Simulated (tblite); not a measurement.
# Geometry relaxation of C₃H₁₀OSSi₂ (part 1 of 2)

System: C₃H₁₀OSSi₂.
Method: GFN2-xTB geometry optimisation, gas phase (tblite 0.8.0).

It belongs to a series of runs on one base structure; here: H on C replaced by vinyl.

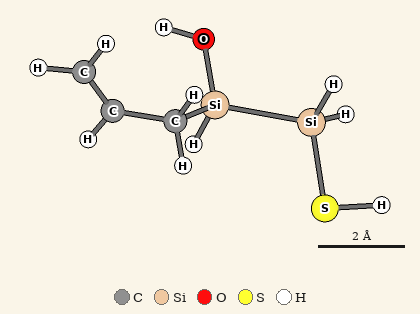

Figure 1. The starting structure (ball-and-stick view, seen at a tilt).

Input file
```
{"job": {"kind": "relax", "xc": "GFN2-xTB", "basis": "xTB"}, "charge": 0, "multiplicity": 1}
C      2.906000    -0.483500    -1.232300
C      2.175600    -0.264900    -0.129700
C      0.721400    -0.588100     0.011800
Si    -0.380300     0.934100     0.279300
O     -0.188500     2.061000    -0.912900
Si    -2.585700     0.186300     0.428000
S     -2.805500    -1.253100     2.003400
H      2.457400    -0.885800    -2.128300
H      3.963900    -0.255500    -1.258500
H      2.681300     0.124300     0.766000
H      0.355200    -1.111500    -0.888700
H      0.582200    -1.280200     0.850500
H      0.017700     1.585000     1.568900
H      0.734100     2.320100    -1.114700
H     -3.001600    -0.465100    -0.832400
H     -3.517800     1.309400     0.726600
H     -4.122400    -1.441600     1.853200
```

The first line tells a small driver script what to run in tblite; the rest is the geometry in Å.

Run on 1 CPU thread, shared host.

Launched with:
```bash
OMP_NUM_THREADS=1 python <driver script> task.json out
```

What the program printed
```
step      E/eV     max force
  0    -607.26672    1.140
  1    -607.32685    0.796
  2    -607.35906    0.621
  3    -607.37475    0.435
  4    -607.38811    0.370
  5    -607.40205    0.284
  6    -607.41119    0.315
  7    -607.42061    0.204
  8    -607.42716    0.235
  9    -607.43305    0.213
 10    -607.43843    0.203
 11    -607.44441    0.184
 12    -607.44999    0.186
 13    -607.45412    0.183
 14    -607.45676    0.116
 15    -607.45856    0.108
 16    -607.46010    0.107
 17    -607.46157    0.123
 18    -607.46272    0.083
 19    -607.46360    0.083
 20    -607.46448    0.090
 21    -607.46548    0.103
 22    -607.46660    0.117
 23    -607.46770    0.085
 24    -607.46856    0.073
 25    -607.46913    0.052
 26    -607.46953    0.044
 27    -607.46987    0.050
 28    -607.47018    0.064
 29    -607.47050    0.060
 30    -607.47086    0.047
 31    -607.47128    0.047
 32    -607.47180    0.059
 33    -607.47244    0.084
 34    -607.47322    0.084
 35    -607.47403    0.069
 36    -607.47476    0.066
 37    -607.47541    0.069
 38    -607.47611    0.071
 39    -607.47692    0.061
 40    -607.47772    0.072
 41    -607.47838    0.059
 42    -607.47886    0.054
 43    -607.47930    0.058
 44    -607.47978    0.063
 45    -607.48022    0.056
 46    -607.48053    0.043
 47    -607.48075    0.037
 48    -607.48101    0.045
 49    -607.48136    0.061
 50    -607.48178    0.058
 51    -607.48216    0.044
 52    -607.48245    0.049
 53    -607.48274    0.049
 54    -607.48317    0.057
 55    -607.48372    0.059
 56    -607.48418    0.047
 57    -607.48445    0.033
 58    -607.48464    0.031
 59    -607.48486    0.032
 60    -607.48513    0.044
 61    -607.48543    0.048
 62    -607.48572    0.044
 63    -607.48603    0.050
 64    -607.48640    0.048
 65    -607.48676    0.043
 66    -607.48704    0.034
 67    -607.48722    0.037
 68    -607.48737    0.035
 69    -607.48759    0.043
 70    -607.48787    0.067
 71    -607.48815    0.035
 72    -607.48836    0.039
 73    -607.48849    0.027
 74    -607.48864    0.027
 75    -607.48882    0.038
 76    -607.48897    0.033
 77    -607.48908    0.028
 78    -607.48917    0.028
 79    -607.48929    0.044
 80    -607.48944    0.051
 81    -607.48962    0.041
 82    -607.48974    0.019
 83    -607.48981    0.019
 84    -607.48985    0.020
 85    -607.48991    0.022
 86    -607.49000    0.029
 87    -607.49012    0.026
 88    -607.49023    0.022
 89    -607.49031    0.020
 90    -607.49034    0.012
 91    -607.49037    0.016
 92    -607.49039    0.013
 93    -607.49041    0.011
 94    -607.49044    0.017
 95    -607.49048    0.021
 96    -607.49054    0.020
 97    -607.49061    0.020
 98    -607.49069    0.018
 99    -607.49074    0.012
100    -607.49077    0.011
101    -607.49079    0.010
102    -607.49081    0.014
103    -607.49086    0.021
104    -607.49093    0.026
105    -607.49099    0.018
106    -607.49102    0.012
107    -607.49105    0.012
108    -607.49108    0.019
109    -607.49114    0.027
110    -607.49121    0.025
111    -607.49126    0.012
112    -607.49127    0.009
```

Trajectory as extended XYZ (Å, eV, eV/Å), 28 of the 113 frames kept, from step=0 to step=112
```
17
Properties=species:S:1:pos:R:3:forces:R:3 step=0 energy=-607.26672
C     2.9060   -0.4835   -1.2323   -0.5440   0.2880   0.8740
C     2.1756   -0.2649   -0.1297    0.6340  -0.3630  -0.4380
C     0.7214   -0.5881    0.0118    0.3060  -0.2950  -0.3120
Si   -0.3803    0.9341    0.2793   -0.3070   0.5350   0.5330
O    -0.1885    2.0610   -0.9129    0.8190  -0.2980   0.2630
Si   -2.5857    0.1863    0.4280    0.2430   0.8800  -0.6830
S    -2.8055   -1.2531    2.0034   -0.3090  -0.1280   0.0420
H     2.4574   -0.8858   -2.1283    0.0970   0.0320   0.0580
H     3.9639   -0.2555   -1.2585   -0.2310  -0.0330  -0.0760
H     2.6813    0.1243    0.7660   -0.3820  -0.1300  -0.4000
H     0.3552   -1.1115   -0.8887    0.2840   0.0950   0.2190
H     0.5822   -1.2802    0.8505    0.0640   0.1700  -0.0920
H     0.0177    1.5850    1.5689    0.0230  -0.1290  -0.3520
H     0.7341    2.3201   -1.1147   -1.0110  -0.2130   0.0980
H    -3.0016   -0.4651   -0.8324   -0.1450   0.0150   0.2970
H    -3.5178    1.3094    0.7266    0.1430  -0.4720  -0.0650
H    -4.1224   -1.4416    1.8532    0.3150   0.0470   0.0340
17
Properties=species:S:1:pos:R:3:forces:R:3 step=4 energy=-607.38811
C     2.8966   -0.4748   -1.2227   -0.0150  -0.0120   0.0060
C     2.1801   -0.2893   -0.1290    0.0380   0.0650   0.0330
C     0.7333   -0.5882    0.0062   -0.1130  -0.0900  -0.0220
Si   -0.3816    0.9429    0.3133    0.2050  -0.2020   0.0410
O    -0.1811    2.0293   -0.8863    0.0060   0.0090  -0.0350
Si   -2.5631    0.2337    0.3886    0.0320  -0.1040   0.0410
S    -2.8100   -1.2435    1.9902    0.1360   0.2440  -0.2430
H     2.4646   -0.8814   -2.1184   -0.0660  -0.0480  -0.1180
H     3.9477   -0.2553   -1.2633    0.0680   0.0640  -0.0030
H     2.6585    0.1197    0.7507   -0.0270   0.0060   0.0900
H     0.3763   -1.1111   -0.8851    0.0690   0.0080  -0.0190
H     0.5893   -1.2687    0.8449    0.0210  -0.0380   0.0740
H     0.0263    1.5834    1.5574    0.1610   0.1140   0.2340
H     0.7034    2.3168   -1.1194   -0.2270  -0.0550  -0.0150
H    -3.0177   -0.4656   -0.8128   -0.1370  -0.0260  -0.0090
H    -3.5186    1.2814    0.7231   -0.1600   0.0210  -0.0070
H    -4.1110   -1.4384    1.8527    0.0100   0.0450  -0.0480
17
Properties=species:S:1:pos:R:3:forces:R:3 step=8 energy=-607.42716
C     2.8930   -0.4741   -1.2248    0.0360   0.0070  -0.0100
C     2.1821   -0.2934   -0.1252    0.0360   0.0000  -0.0120
C     0.7385   -0.6074    0.0086    0.0520  -0.0030   0.0780
Si   -0.3484    0.9251    0.3501   -0.1020   0.0740   0.0640
O    -0.2031    1.9996   -0.8668   -0.1400  -0.0040   0.0050
Si   -2.5494    0.2559    0.3634   -0.0810   0.1050  -0.0880
S    -2.7889   -1.1981    1.9429    0.0480  -0.1450   0.1790
H     2.4592   -0.8840   -2.1256    0.0150   0.0300   0.0840
H     3.9444   -0.2417   -1.2677   -0.0300   0.0340  -0.0260
H     2.6423    0.1190    0.7632    0.0740  -0.0060   0.0040
H     0.3980   -1.1167   -0.8939   -0.0630  -0.0550   0.0290
H     0.5979   -1.2769    0.8560    0.0250  -0.1660  -0.0120
H     0.0672    1.5996    1.5924    0.0870  -0.0780  -0.0110
H     0.6580    2.3103   -1.1329   -0.0040   0.0170  -0.0640
H    -3.0573   -0.4690   -0.8038   -0.0260   0.0520  -0.0700
H    -3.5486    1.2651    0.7148   -0.0210   0.0500  -0.0750
H    -4.0919   -1.4222    1.8395    0.0960   0.0890  -0.0750
17
Properties=species:S:1:pos:R:3:forces:R:3 step=12 energy=-607.44999
C     2.8966   -0.4698   -1.2224   -0.0440   0.0480   0.0590
C     2.1899   -0.2940   -0.1187   -0.0420  -0.0690   0.0690
C     0.7466   -0.6246    0.0258   -0.0740   0.0480   0.0160
Si   -0.3478    0.9241    0.3791    0.0090  -0.1300  -0.0770
O    -0.2396    1.9867   -0.8570    0.0360  -0.0130   0.0530
Si   -2.5624    0.2768    0.3431    0.0340  -0.1160   0.1420
S    -2.7578   -1.1931    1.9457    0.0270   0.1250  -0.1210
H     2.4560   -0.8814   -2.1161   -0.0020   0.0000   0.0030
H     3.9425   -0.2220   -1.2777    0.0110   0.0300  -0.0110
H     2.6542    0.1164    0.7706    0.0370  -0.0120  -0.0470
H     0.3966   -1.1281   -0.8824    0.0110   0.0590   0.1130
H     0.6120   -1.3225    0.8572    0.0550   0.0420  -0.0650
H     0.1167    1.5894    1.6144    0.0060  -0.0940  -0.0950
H     0.6122    2.3045   -1.1539   -0.1220  -0.0330  -0.0040
H    -3.0877   -0.4557   -0.8191    0.0430   0.0840   0.0090
H    -3.5771    1.2741    0.6899    0.0040   0.0310  -0.0440
H    -4.0579   -1.3898    1.8116    0.0090   0.0010   0.0000
17
Properties=species:S:1:pos:R:3:forces:R:3 step=17 energy=-607.46157
C     2.8919   -0.4612   -1.2166    0.0080   0.0010  -0.0250
C     2.1915   -0.2997   -0.1077    0.0060   0.0030  -0.0180
C     0.7499   -0.6311    0.0381   -0.0010  -0.0120   0.0070
Si   -0.3497    0.9033    0.3827    0.0090  -0.0150   0.0040
O    -0.2642    1.9748   -0.8420   -0.0650  -0.0060  -0.0300
Si   -2.5639    0.2802    0.3496    0.0410   0.0890  -0.0750
S    -2.7414   -1.1750    1.9335    0.0000  -0.0600   0.0880
H     2.4530   -0.8779   -2.1091   -0.0200   0.0150  -0.0010
H     3.9360   -0.2055   -1.2805   -0.0030   0.0220   0.0120
H     2.6674    0.1127    0.7727   -0.0050  -0.0030   0.0310
H     0.3939   -1.1262   -0.8670    0.0230  -0.0340  -0.0400
H     0.6264   -1.3396    0.8576   -0.0030   0.0080   0.0530
H     0.1422    1.5608    1.6050    0.0010  -0.0380   0.0130
H     0.5719    2.2972   -1.1685   -0.0040  -0.0030  -0.0160
H    -3.0900   -0.4290   -0.8238    0.0400   0.0200  -0.0240
H    -3.5835    1.2823    0.6670    0.0210   0.0400   0.0070
H    -4.0384   -1.3748    1.7991   -0.0480  -0.0270   0.0150
17
Properties=species:S:1:pos:R:3:forces:R:3 step=21 energy=-607.46548
C     2.8900   -0.4563   -1.2173    0.0010   0.0200   0.0210
C     2.1936   -0.2999   -0.1048   -0.0030  -0.0280   0.0120
C     0.7536   -0.6401    0.0416    0.0080  -0.0010  -0.0170
Si   -0.3462    0.8927    0.3801    0.0050   0.0380   0.0020
O    -0.2846    1.9684   -0.8434    0.0210  -0.0230  -0.0180
Si   -2.5587    0.2922    0.3469   -0.0470  -0.0640   0.0660
S    -2.7408   -1.1731    1.9388   -0.0480   0.0570  -0.0590
H     2.4467   -0.8724   -2.1083    0.0110   0.0280   0.0070
H     3.9322   -0.1933   -1.2785    0.0030   0.0090  -0.0270
H     2.6706    0.1090    0.7788   -0.0290  -0.0170  -0.0270
H     0.3992   -1.1330   -0.8673    0.0450  -0.0570   0.0420
H     0.6315   -1.3411    0.8697   -0.0040   0.0120  -0.0330
H     0.1517    1.5381    1.6031    0.0190   0.0080   0.0400
H     0.5492    2.2916   -1.1769   -0.0310   0.0040  -0.0170
H    -3.0778   -0.4113   -0.8319    0.0200  -0.0010  -0.0240
H    -3.5780    1.2964    0.6593    0.0240   0.0300   0.0170
H    -4.0391   -1.3768    1.8000    0.0030  -0.0150   0.0150
17
Properties=species:S:1:pos:R:3:forces:R:3 step=25 energy=-607.46913
C     2.8895   -0.4472   -1.2161    0.0090   0.0030  -0.0130
C     2.1950   -0.3063   -0.1011    0.0120   0.0310  -0.0040
C     0.7572   -0.6475    0.0422    0.0000  -0.0050   0.0080
Si   -0.3427    0.8876    0.3805   -0.0340  -0.0320   0.0230
O    -0.3031    1.9555   -0.8496    0.0210  -0.0150   0.0190
Si   -2.5599    0.2966    0.3515   -0.0010   0.0210  -0.0300
S    -2.7505   -1.1628    1.9369   -0.0120  -0.0130   0.0210
H     2.4428   -0.8592   -2.1067    0.0130   0.0180  -0.0220
H     3.9297   -0.1784   -1.2826    0.0060   0.0080  -0.0110
H     2.6672    0.1020    0.7824    0.0230   0.0040   0.0370
H     0.4158   -1.1562   -0.8609   -0.0270  -0.0310   0.0050
H     0.6347   -1.3391    0.8766   -0.0120  -0.0220   0.0060
H     0.1652    1.5180    1.6105    0.0090   0.0190  -0.0270
H     0.5227    2.2886   -1.1913    0.0070   0.0190  -0.0320
H    -3.0599   -0.3943   -0.8447   -0.0040   0.0030   0.0230
H    -3.5656    1.3180    0.6575    0.0240  -0.0080   0.0100
H    -4.0452   -1.3842    1.8049   -0.0330   0.0010  -0.0110
17
Properties=species:S:1:pos:R:3:forces:R:3 step=29 energy=-607.47050
C     2.8905   -0.4420   -1.2167   -0.0050   0.0200   0.0080
C     2.1970   -0.3036   -0.0998   -0.0060  -0.0240   0.0010
C     0.7587   -0.6523    0.0438    0.0120  -0.0220   0.0070
Si   -0.3445    0.8809    0.3829    0.0540   0.0040  -0.0250
O    -0.3037    1.9480   -0.8482    0.0030   0.0040  -0.0070
Si   -2.5609    0.2988    0.3512    0.0090  -0.0200   0.0300
S    -2.7589   -1.1607    1.9389   -0.0300   0.0010  -0.0050
H     2.4446   -0.8499   -2.1102    0.0040   0.0200   0.0060
H     3.9304   -0.1711   -1.2866   -0.0030   0.0110   0.0070
H     2.6698    0.0994    0.7882   -0.0090  -0.0120  -0.0320
H     0.4167   -1.1699   -0.8554    0.0010   0.0190   0.0130
H     0.6346   -1.3427    0.8794    0.0230  -0.0070   0.0130
H     0.1714    1.5156    1.6070    0.0000   0.0140  -0.0150
H     0.5136    2.2904   -1.2021   -0.0060  -0.0160   0.0080
H    -3.0557   -0.3890   -0.8460   -0.0290  -0.0140  -0.0040
H    -3.5571    1.3256    0.6596   -0.0090   0.0120   0.0090
H    -4.0537   -1.3862    1.8040   -0.0110   0.0110  -0.0140
17
Properties=species:S:1:pos:R:3:forces:R:3 step=33 energy=-607.47244
C     2.8913   -0.4267   -1.2178    0.0040  -0.0080  -0.0240
C     2.1992   -0.3084   -0.0981    0.0270  -0.0330  -0.0090
C     0.7650   -0.6674    0.0505    0.0070   0.0110   0.0060
Si   -0.3324    0.8686    0.3811   -0.0800   0.0210   0.0150
O    -0.3066    1.9358   -0.8484   -0.0350  -0.0030  -0.0430
Si   -2.5574    0.2996    0.3558   -0.0150   0.0030  -0.0090
S    -2.7812   -1.1583    1.9421   -0.0010  -0.0040   0.0030
H     2.4481   -0.8271   -2.1152   -0.0210   0.0030  -0.0130
H     3.9304   -0.1532   -1.2894   -0.0090   0.0340   0.0290
H     2.6723    0.0914    0.7898    0.0090  -0.0070   0.0150
H     0.4181   -1.1869   -0.8441    0.0130  -0.0100  -0.0210
H     0.6440   -1.3529    0.8902    0.0300  -0.0070   0.0120
H     0.1838    1.5176    1.5962    0.0150   0.0060   0.0100
H     0.4984    2.2879   -1.2184    0.0390  -0.0130   0.0090
H    -3.0605   -0.3840   -0.8457   -0.0040   0.0230   0.0580
H    -3.5453    1.3395    0.6658    0.0390  -0.0380  -0.0120
H    -4.0743   -1.3844    1.7956   -0.0190   0.0200  -0.0240
17
Properties=species:S:1:pos:R:3:forces:R:3 step=37 energy=-607.47541
C     2.8926   -0.4060   -1.2236   -0.0090  -0.0160   0.0140
C     2.2071   -0.3221   -0.0967   -0.0250   0.0640   0.0080
C     0.7748   -0.6862    0.0609   -0.0170   0.0350  -0.0160
Si   -0.3285    0.8573    0.3778    0.0350  -0.0070  -0.0030
O    -0.3143    1.9176   -0.8614    0.0100  -0.0540  -0.0080
Si   -2.5543    0.2966    0.3661    0.0210  -0.0060   0.0200
S    -2.8182   -1.1580    1.9485   -0.0020  -0.0120   0.0070
H     2.4486   -0.7921   -2.1268    0.0020   0.0000  -0.0130
H     3.9284   -0.1174   -1.2859   -0.0140   0.0170  -0.0130
H     2.6793    0.0755    0.7928    0.0280  -0.0360   0.0180
H     0.4233   -1.2111   -0.8302    0.0280  -0.0060   0.0150
H     0.6669   -1.3678    0.9074   -0.0110   0.0400  -0.0320
H     0.2026    1.5237    1.5790   -0.0070  -0.0120  -0.0080
H     0.4866    2.2777   -1.2357   -0.0060  -0.0420   0.0360
H    -3.0717   -0.3740   -0.8314   -0.0190  -0.0150  -0.0100
H    -3.5195    1.3525    0.6738   -0.0190   0.0230   0.0080
H    -4.1106   -1.3751    1.7754    0.0070   0.0280  -0.0220
17
Properties=species:S:1:pos:R:3:forces:R:3 step=41 energy=-607.47838
C     2.8909   -0.3884   -1.2265   -0.0020   0.0590  -0.0020
C     2.2109   -0.3205   -0.0949    0.0240  -0.0130  -0.0070
C     0.7825   -0.6956    0.0670    0.0430  -0.0260  -0.0020
Si   -0.3213    0.8434    0.3774   -0.0210  -0.0230   0.0060
O    -0.3236    1.8828   -0.8775   -0.0010  -0.0240  -0.0080
Si   -2.5485    0.2947    0.3786   -0.0470  -0.0010   0.0030
S    -2.8523   -1.1591    1.9553    0.0010   0.0030  -0.0040
H     2.4487   -0.7579   -2.1392    0.0030   0.0190   0.0490
H     3.9207   -0.0777   -1.2861   -0.0030  -0.0290  -0.0280
H     2.6934    0.0506    0.8016   -0.0010   0.0040  -0.0200
H     0.4377   -1.2368   -0.8156   -0.0040   0.0240  -0.0280
H     0.6859   -1.3714    0.9173   -0.0310   0.0100   0.0270
H     0.2215    1.5252    1.5631   -0.0060  -0.0020   0.0110
H     0.4741    2.2556   -1.2440    0.0240  -0.0200  -0.0010
H    -3.0868   -0.3658   -0.8172    0.0080  -0.0050   0.0020
H    -3.4980    1.3689    0.6821    0.0010   0.0050   0.0110
H    -4.1429   -1.3568    1.7487    0.0120   0.0190  -0.0070
17
Properties=species:S:1:pos:R:3:forces:R:3 step=46 energy=-607.48053
C     2.8903   -0.3587   -1.2300    0.0080  -0.0290   0.0020
C     2.2196   -0.3239   -0.0917    0.0020   0.0070   0.0160
C     0.7940   -0.7082    0.0725   -0.0070   0.0110   0.0090
Si   -0.3211    0.8253    0.3770    0.0150   0.0090  -0.0070
O    -0.3280    1.8472   -0.8927    0.0130  -0.0010   0.0020
Si   -2.5531    0.2932    0.3897    0.0170   0.0060  -0.0020
S    -2.8803   -1.1598    1.9611   -0.0020   0.0150  -0.0110
H     2.4451   -0.7241   -2.1409   -0.0300   0.0250  -0.0180
H     3.9199   -0.0510   -1.2951    0.0080   0.0080  -0.0070
H     2.7071    0.0339    0.8062    0.0020   0.0180   0.0150
H     0.4493   -1.2504   -0.8102    0.0120   0.0060   0.0160
H     0.6936   -1.3727    0.9316    0.0080  -0.0270  -0.0220
H     0.2320    1.5238    1.5501   -0.0260  -0.0150  -0.0020
H     0.4700    2.2291   -1.2505    0.0040  -0.0300  -0.0050
H    -3.0965   -0.3610   -0.8061   -0.0050  -0.0040  -0.0110
H    -3.4808    1.3855    0.6935   -0.0140   0.0040   0.0110
H    -4.1683   -1.3369    1.7256   -0.0030  -0.0030   0.0150
17
Properties=species:S:1:pos:R:3:forces:R:3 step=50 energy=-607.48178
C     2.8914   -0.3530   -1.2300   -0.0230   0.0150   0.0110
C     2.2259   -0.3232   -0.0871   -0.0020   0.0190  -0.0150
C     0.7989   -0.7096    0.0768    0.0390  -0.0150  -0.0040
Si   -0.3209    0.8191    0.3767   -0.0090  -0.0160   0.0000
O    -0.3257    1.8316   -0.8991   -0.0030   0.0160  -0.0040
Si   -2.5541    0.2964    0.3899   -0.0280   0.0030  -0.0110
S    -2.8882   -1.1555    1.9597   -0.0040   0.0000   0.0050
H     2.4334   -0.7035   -2.1428    0.0180   0.0170   0.0410
H     3.9215   -0.0425   -1.3032   -0.0550  -0.0160   0.0080
H     2.7132    0.0345    0.8122    0.0020  -0.0180  -0.0190
H     0.4581   -1.2499   -0.8079    0.0010  -0.0010  -0.0110
H     0.6961   -1.3804    0.9305    0.0240  -0.0100  -0.0050
H     0.2257    1.5192    1.5487   -0.0050   0.0120   0.0290
H     0.4757    2.2068   -1.2540    0.0310  -0.0060  -0.0310
H    -3.1014   -0.3613   -0.8039    0.0020   0.0220   0.0050
H    -3.4802    1.3905    0.7018    0.0110  -0.0180  -0.0130
H    -4.1765   -1.3281    1.7218    0.0010  -0.0030   0.0160
17
Properties=species:S:1:pos:R:3:forces:R:3 step=54 energy=-607.48317
C     2.8870   -0.3296   -1.2299   -0.0090   0.0320  -0.0100
C     2.2340   -0.3221   -0.0811   -0.0180  -0.0010   0.0130
C     0.8129   -0.7226    0.0849   -0.0560   0.0070  -0.0050
Si   -0.3190    0.8016    0.3738    0.0080   0.0220   0.0150
O    -0.3250    1.8046   -0.9120    0.0450  -0.0070   0.0260
Si   -2.5575    0.2987    0.3954    0.0280  -0.0170   0.0100
S    -2.9157   -1.1501    1.9631    0.0070  -0.0010   0.0020
H     2.4210   -0.6598   -2.1430   -0.0280  -0.0320  -0.0330
H     3.9129   -0.0169   -1.3106    0.0410   0.0240   0.0130
H     2.7277    0.0221    0.8184    0.0130  -0.0120   0.0160
H     0.4736   -1.2624   -0.8007    0.0130  -0.0100  -0.0140
H     0.7157   -1.3967    0.9362    0.0180   0.0060   0.0050
H     0.2245    1.5138    1.5432   -0.0150  -0.0040  -0.0070
H     0.4790    2.1703   -1.2740   -0.0110  -0.0240  -0.0110
H    -3.1100   -0.3497   -0.7982   -0.0190   0.0060  -0.0270
H    -3.4653    1.4037    0.7119   -0.0150   0.0120  -0.0120
H    -4.2028   -1.3138    1.7127   -0.0010  -0.0010   0.0170
```

The GFN2-xTB geometry optimisation behind this (17 atoms in its input) took 0.96 s of wall time on one thread of Arm Neoverse V1, with a peak memory of 0.17 GiB. The machine was shared with other jobs.
